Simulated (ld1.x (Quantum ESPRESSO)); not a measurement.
**Run report: Th, pseudopotential generation**

Thorium (Th, Z = 90), core [Rn], reference valence 5f0 6d2 7s1 7p0 (an ion of charge +1), valence charge 4. Level asked for: PAW potential, Wu–Cohen, scalar-relativistic, made with ld1.x (Quantum ESPRESSO) 7.5.

### Input file
```
 &input
   title='Th', zed=90., rel=1, dft='WC', iswitch=3,
   config='[Rn] 5f0 6d2 7s1 7p0',
   nld=4, rlderiv=5.05, eminld=-3.0, emaxld=5.0, deld=0.02
 /
 &inputp
   pseudotype=3, lpaw=.true., tm=.true., lloc=-1, rcloc=2.90,
   nlcc=.true.,
   which_augfun='PSQ', rmatch_augfun_nc=.true.,
   file_pseudopw='Th.UPF', file_wfcaegen='ae.wfc', file_wfcncgen='nc.wfc', file_beta='beta', file_chi='chi', file_wfcusgen='us.wfc'
 /
8
7S  1  0   1.00   0.00  2.70  3.40  0.0
7S  1  0   0.00   3.65  2.70  3.40  0.0
7P  2  1   0.00   0.00  4.05  4.30  0.0
7P  2  1   0.00   2.20  4.05  4.30  0.0
6D  3  2   2.00   0.00  3.75  4.65  0.0
6D  3  2   0.00   1.25  3.75  4.65  0.0
5F  4  3   0.00   0.00  1.50  1.75  0.0
5F  4  3   0.00   2.70  1.50  1.75  0.0
 &test
   configts(1)='5f0 6d2 7s1 7p0'
 /
```

Launched with:
```bash
ld1.x < Th.in > Th.out
```

### Output
```
     Program LD1 v.7.5
     --------------------------- All-electron run ----------------------------

     Th
     scalar relativistic calculation

     atomic number is 90.00
     dft =WC   lsd =0 sic =0 latt =0  beta=0.20 tr2=1.0E-14
     Exchange-correlation= WC
                           (   1   4  11   4   0   0   0)
     mesh =1289 r(mesh) =  99.50325 a.u. xmin = -7.00 dx = 0.01250
     1 Ry =  13.60569312 eV, c = 137.03599908

     n l     nl                  e(Ry)          e(Ha)          e(eV)
     1 0     1S 1( 2.00)     -8089.3622     -4044.6811   -110061.3797
     2 0     2S 1( 2.00)     -1500.3678      -750.1839    -20413.5445
     2 1     2P 1( 6.00)     -1255.1211      -627.5606    -17076.7928
     3 0     3S 1( 2.00)      -376.3627      -188.1814     -5120.6756
     3 1     3P 1( 6.00)      -307.9259      -153.9630     -4189.5457
     4 0     4S 1( 2.00)       -94.9484       -47.4742     -1291.8387
     4 1     4P 1( 6.00)       -72.5833       -36.2917      -987.5464
     3 2     3D 1(10.00)      -246.6804      -123.3402     -3356.2579
     5 0     5S 1( 2.00)       -21.2640       -10.6320      -289.3118
     5 1     5P 1( 6.00)       -14.4477        -7.2238      -196.5703
     4 2     4D 1(10.00)       -49.4386       -24.7193      -672.6468
     6 0     6S 1( 2.00)        -3.8193        -1.9097       -51.9646
     5 2     5D 1(10.00)        -7.1222        -3.5611       -96.9023
     4 3     4F 1(14.00)       -24.6583       -12.3291      -335.4928
     6 1     6P 1( 6.00)        -2.1570        -1.0785       -29.3475
     5 3     5F 1( 0.00)        -0.7208        -0.3604        -9.8073
     6 2     6D 1( 2.00)        -0.6381        -0.3190        -8.6817
     7 0     7S 1( 1.00)        -0.6982        -0.3491        -9.4995
     7 1     7P 1( 0.00)        -0.3991        -0.1996        -5.4301

     final scf error:  5.3E-15 reached in  37 iterations

     Etot =  -52891.554739 Ry,  -26445.777369 Ha, -719626.262575 eV

     Ekin =   61724.975210 Ry,   30862.487605 Ha,  839811.070729 eV
     Encl = -133422.055137 Ry,  -66711.027568 Ha,-1815299.538027 eV
     Eh   =   19708.928638 Ry,    9854.464319 Ha,  268153.634832 eV
     Exc  =    -903.403450 Ry,    -451.701725 Ha,  -12291.430109 eV

     normalization and overlap integrals

     s(1S/1S) =  1.000000  <r> =   0.0141  <r2> =    0.0003  r(max) =   0.0084
     s(2S/2S) =  1.000000  <r> =   0.0592  <r2> =    0.0042  r(max) =   0.0498
     s(2P/2P) =  1.000000  <r> =   0.0549  <r2> =    0.0037  r(max) =   0.0423
     s(3S/3S) =  1.000000  <r> =   0.1527  <r2> =    0.0267  r(max) =   0.1405
     s(3P/3P) =  1.000000  <r> =   0.1565  <r2> =    0.0284  r(max) =   0.1441
     s(4S/4S) =  1.000000  <r> =   0.3317  <r2> =    0.1241  r(max) =   0.3167
     s(4P/4P) =  1.000000  <r> =   0.3565  <r2> =    0.1443  r(max) =   0.3371
     s(3D/3D) =  1.000000  <r> =   0.1422  <r2> =    0.0236  r(max) =   0.1165
     s(5S/5S) =  1.000000  <r> =   0.6970  <r2> =    0.5428  r(max) =   0.6621
     s(5P/5P) =  1.000000  <r> =   0.7848  <r2> =    0.6909  r(max) =   0.7318
     s(4D/4D) =  1.000000  <r> =   0.3707  <r2> =    0.1582  r(max) =   0.3371
     s(6S/6S) =  1.000000  <r> =   1.5329  <r2> =    2.6221  r(max) =   1.4017
     s(5D/5D) =  1.000000  <r> =   0.9288  <r2> =    0.9796  r(max) =   0.8292
     s(4F/4F) =  1.000000  <r> =   0.3702  <r2> =    0.1610  r(max) =   0.2975
     s(6P/6P) =  1.000000  <r> =   1.8729  <r2> =    3.9388  r(max) =   1.6698
     s(5F/5F) =  1.000000  <r> =   1.5767  <r2> =    3.0744  r(max) =   1.1476
     s(6D/6D) =  1.000000  <r> =   2.9126  <r2> =    9.7753  r(max) =   2.3993
     s(7S/7S) =  1.000000  <r> =   3.7565  <r2> =   15.7630  r(max) =   3.3625
     s(7P/7P) =  1.000000  <r> =   4.9757  <r2> =   27.7672  r(max) =   4.3719

     ------------------------ End of All-electron run ------------------------

     --------------------- Generating PAW atomic setup --------------------

      Generating local potential from pseudized AE potential:
      Matching radius rcloc =   2.9000

      Local pseudo, rcloc= 2.931 Estimated cut-off energy=     2.79 Ry

      Computing core charge for nlcc:

       r > 2.52 : true rho core
       r < 2.52 : rho core = a sin(br)/r    a=   1.84  b=   1.07

      Integrated core pseudo-charge :   5.54
      Wfc-us  7S rcutus= 3.405  Estimated cut-off energy=    10.66 Ry
      Wfc-us  7S rcutus= 3.405  Estimated cut-off energy=    10.44 Ry
      Wfc-us  7P rcutus= 4.264  Estimated cut-off energy=     4.08 Ry
      Wfc-us  7P rcutus= 4.264  Estimated cut-off energy=     9.22 Ry
      Wfc-us  6D rcutus= 4.596  Estimated cut-off energy=     5.73 Ry
      Wfc-us  6D rcutus= 4.596  Estimated cut-off energy=     6.80 Ry
      Wfc-us  5F rcutus= 1.734  Estimated cut-off energy=    52.20 Ry
      Wfc-us  5F rcutus= 1.734  Estimated cut-off energy=    87.10 Ry

     Required augmentation: PSQ   radius:    4.650000
      Problem with multipole  4  1:  8  3 l3=  4     -0.0000117
      Problem with multipole  5  2:  8  3 l3=  5      0.0000145
      Problem with multipole  6  2:  8  3 l3=  5     -0.0000118
      Problem with multipole  8  3:  8  3 l3=  6     -0.0000153

     Q pseudized with Bessel functions
     Expected ecutrho=     300.6996 due to l1=  3   l2=  3

     Estimated PAW energy = -905.604344 Ryd

     The PAW screened D coefficients
     3.66692     0.56525     0.00000     0.00000     0.00000     0.00000
     0.00000     0.00000
     0.56525     0.50177     0.00000     0.00000     0.00000     0.00000
     0.00000     0.00000
     0.00000     0.00000     0.26436     0.15722     0.00000     0.00000
     0.00000     0.00000
     0.00000     0.00000     0.15722     0.35264     0.00000     0.00000
     0.00000     0.00000
     0.00000     0.00000     0.00000     0.00000    -0.27122    -0.09619
     0.00000     0.00000
     0.00000     0.00000     0.00000     0.00000    -0.09619     0.24415
     0.00000     0.00000
     0.00000     0.00000     0.00000     0.00000     0.00000     0.00000
    -3.19464    -2.80675
     0.00000     0.00000     0.00000     0.00000     0.00000     0.00000
    -2.80675    -5.53628

     The PAW descreened D coefficients (US)
    -2.22881    -0.12813     0.00000     0.00000     0.00000     0.00000
     0.00000     0.00000
    -0.12813    -1.04653     0.00000     0.00000     0.00000     0.00000
     0.00000     0.00000
     0.00000     0.00000     0.48056    -0.01444     0.00000     0.00000
     0.00000     0.00000
     0.00000     0.00000    -0.01444     0.92672     0.00000     0.00000
     0.00000     0.00000
     0.00000     0.00000     0.00000     0.00000     1.03755     1.04446
     0.00000     0.00000
     0.00000     0.00000     0.00000     0.00000     1.04446     0.91669
     0.00000     0.00000
     0.00000     0.00000     0.00000     0.00000     0.00000     0.00000
    -0.91737    -1.75679
     0.00000     0.00000     0.00000     0.00000     0.00000     0.00000
    -1.75679    -5.05676

     ------------------- End of pseudopotential generation -------------------

     --------------------------- All-electron run ----------------------------

     Th
     scalar relativistic calculation

     atomic number is 90.00
     dft = SLA  PW   WCX  PBC   lsd =0 sic =0 latt =0  beta=0.20 tr2=1.0E-14
     Exchange-correlation=  SLA  PW   WCX  PBC
                           (   1   4  11   4   0   0   0)
     mesh =1289 r(mesh) =  99.50325 a.u. xmin = -7.00 dx = 0.01250
     1 Ry =  13.60569312 eV, c = 137.03599908

     n l     nl                  e(Ry)          e(Ha)          e(eV)
     1 0     1S 1( 2.00)     -8089.3622     -4044.6811   -110061.3797
     2 0     2S 1( 2.00)     -1500.3678      -750.1839    -20413.5445
     2 1     2P 1( 6.00)     -1255.1211      -627.5606    -17076.7928
     3 0     3S 1( 2.00)      -376.3627      -188.1814     -5120.6756
     3 1     3P 1( 6.00)      -307.9259      -153.9630     -4189.5457
     4 0     4S 1( 2.00)       -94.9484       -47.4742     -1291.8387
     4 1     4P 1( 6.00)       -72.5833       -36.2917      -987.5464
     3 2     3D 1(10.00)      -246.6804      -123.3402     -3356.2579
     5 0     5S 1( 2.00)       -21.2640       -10.6320      -289.3118
     5 1     5P 1( 6.00)       -14.4477        -7.2238      -196.5703
     4 2     4D 1(10.00)       -49.4386       -24.7193      -672.6468
     6 0     6S 1( 2.00)        -3.8193        -1.9097       -51.9646
     5 2     5D 1(10.00)        -7.1222        -3.5611       -96.9023
     4 3     4F 1(14.00)       -24.6583       -12.3291      -335.4928
     6 1     6P 1( 6.00)        -2.1570        -1.0785       -29.3475
     5 3     5F 1( 0.00)        -0.7208        -0.3604        -9.8073
     6 2     6D 1( 2.00)        -0.6381        -0.3190        -8.6817
     7 0     7S 1( 1.00)        -0.6982        -0.3491        -9.4995
     7 1     7P 1( 0.00)        -0.3991        -0.1996        -5.4301

     final scf error:  5.3E-15 reached in  37 iterations

     Etot =  -52891.554739 Ry,  -26445.777369 Ha, -719626.262575 eV

     Ekin =   61724.975210 Ry,   30862.487605 Ha,  839811.070729 eV
     Encl = -133422.055137 Ry,  -66711.027568 Ha,-1815299.538027 eV
     Eh   =   19708.928638 Ry,    9854.464319 Ha,  268153.634832 eV
     Exc  =    -903.403450 Ry,    -451.701725 Ha,  -12291.430109 eV

     normalization and overlap integrals

     s(1S/1S) =  1.000000  <r> =   0.0141  <r2> =    0.0003  r(max) =   0.0084
     s(2S/2S) =  1.000000  <r> =   0.0592  <r2> =    0.0042  r(max) =   0.0498
     s(2P/2P) =  1.000000  <r> =   0.0549  <r2> =    0.0037  r(max) =   0.0423
     s(3S/3S) =  1.000000  <r> =   0.1527  <r2> =    0.0267  r(max) =   0.1405
     s(3P/3P) =  1.000000  <r> =   0.1565  <r2> =    0.0284  r(max) =   0.1441
     s(4S/4S) =  1.000000  <r> =   0.3317  <r2> =    0.1241  r(max) =   0.3167
     s(4P/4P) =  1.000000  <r> =   0.3565  <r2> =    0.1443  r(max) =   0.3371
     s(3D/3D) =  1.000000  <r> =   0.1422  <r2> =    0.0236  r(max) =   0.1165
     s(5S/5S) =  1.000000  <r> =   0.6970  <r2> =    0.5428  r(max) =   0.6621
     s(5P/5P) =  1.000000  <r> =   0.7848  <r2> =    0.6909  r(max) =   0.7318
     s(4D/4D) =  1.000000  <r> =   0.3707  <r2> =    0.1582  r(max) =   0.3371
     s(6S/6S) =  1.000000  <r> =   1.5329  <r2> =    2.6221  r(max) =   1.4017
     s(5D/5D) =  1.000000  <r> =   0.9288  <r2> =    0.9796  r(max) =   0.8292
     s(4F/4F) =  1.000000  <r> =   0.3702  <r2> =    0.1610  r(max) =   0.2975
     s(6P/6P) =  1.000000  <r> =   1.8729  <r2> =    3.9388  r(max) =   1.6698
     s(5F/5F) =  1.000000  <r> =   1.5767  <r2> =    3.0744  r(max) =   1.1476
     s(6D/6D) =  1.000000  <r> =   2.9126  <r2> =    9.7753  r(max) =   2.3993
     s(7S/7S) =  1.000000  <r> =   3.7565  <r2> =   15.7630  r(max) =   3.3625
     s(7P/7P) =  1.000000  <r> =   4.9757  <r2> =   27.7672  r(max) =   4.3719

     ------------------------ End of All-electron run ------------------------

     Computing logarithmic derivative in   5.04784

       Warning: n=1, l=0 expected 0 nodes, found 1
       Setting wfc to zero for this iteration
       (This warning will only be printed once per wavefunction)

       Zero norm: self consistency problem; state:  3 (l=  0, j=0.0)

       Warning: n=3, l=2 expected 0 nodes, found 1
       Setting wfc to zero for this iteration
       (This warning will only be printed once per wavefunction)

       Zero norm: self consistency problem; state:  3 (l=  0, j=0.0)
       Zero norm: self consistency problem; state:  2 (l=  2, j=0.0)
       Zero norm: self consistency problem; state:  3 (l=  0, j=0.0)
       Zero norm: self consistency problem; state:  2 (l=  2, j=0.0)
       Zero norm: self consistency problem; state:  3 (l=  0, j=0.0)
       Zero norm: self consistency problem; state:  2 (l=  2, j=0.0)
       Zero norm: self consistency problem; state:  3 (l=  0, j=0.0)
       Zero norm: self consistency problem; state:  3 (l=  0, j=0.0)

 %%%%%%%%%%%%%%%%%%%%%%%%%%%%%%%%%%%%%%%%%%%%%%%%%%%%%%%%%%%%%%%%%%%%%%%%%%%%%%
     Error in routine new_paw_hamiltonian (1):
     negative rho
 %%%%%%%%%%%%%%%%%%%%%%%%%%%%%%%%%%%%%%%%%%%%%%%%%%%%%%%%%%%%%%%%%%%%%%%%%%%%%%

     stopping ...
```

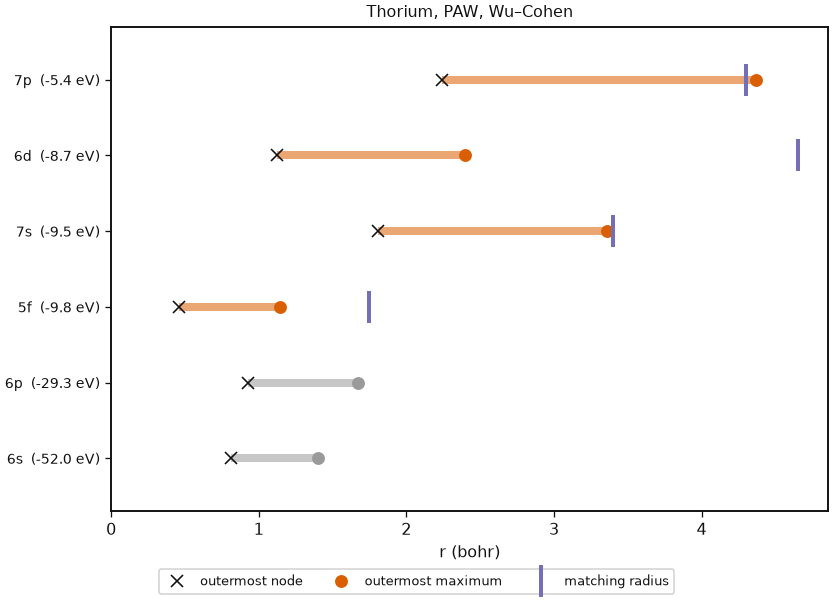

**Figure 1.** Outer shells of the all-electron reference atom: each bar runs from the outermost node (or the nucleus) to the outermost maximum of u(r); the tick is the radius chosen for the pseudo-wave. Shells without a tick have no pseudo-wave of their own. Levels, nodes and maxima are from ld1.x, scalar-relativistic.

- Radii against the shells: 5f: 1.75 bohr, outside the maximum; 7s: 3.40 bohr, outside the maximum; 6d: 4.65 bohr, outside the maximum; 7p: 4.30 bohr, between node and maximum.

### What the run reported

```
 quantity                      value
  outcome        ended with an error
 hardware  1 CPU thread, shared host
wall time                      1.2 s
```

### Diagnosis

The generator stopped with the message “new_paw_hamiltonian: negative rho”. In words: the spherical valence density built from the smooth waves and the augmentation charge turned negative at some radius.
